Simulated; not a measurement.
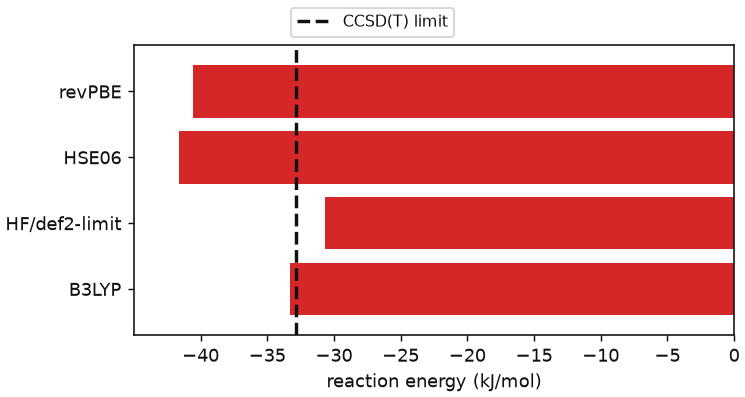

Electronic reaction energy of CH₄BrGaO₂ (C[O][Ga]([OH])[Br]) + H₂S (S) → GaH₂SOBr ([OH][Ga]([SH])[Br]) + CH₄O (CO) (SMILES in brackets) at several levels (functionals in def2-TZVPP unless a basis is named), isolated molecules at PBE0-D4 triple-zeta geometries, minima by their frequencies, no zero-point or thermal terms. The line is frozen-core CCSD(T) at the basis limit (MP2 extrapolated from triple and quadruple zeta, plus CCSD(T) less MP2 in a smaller set). The limit lies 5.2 kJ/mol from CCSD(T)/def2-TZVPP, so the line itself is uncertain by a part of that.

Q: Which level comes closest to the line (CCSD(T) limit), and which misses most?

A: Closest B3LYP (−33.3 kJ/mol), against −32.8 kJ/mol; farthest HSE06 (−41.7 kJ/mol).

Q: What do zero-point energy and temperature add?

A: Zero-point change 9.9 kJ/mol; at 298.15 K and 1 bar the CCSD(T) limit plus thermal terms gives an enthalpy of reaction of −24.9 and a free energy of −26.1 kJ/mol (harmonic PBE0-D4 modes, ideal gas).

Caveats: no scalar relativity up to krypton; outer-core shells are correlated without core-valence functions, which makes the correlated values less sure; one conformer of each flexible molecule.
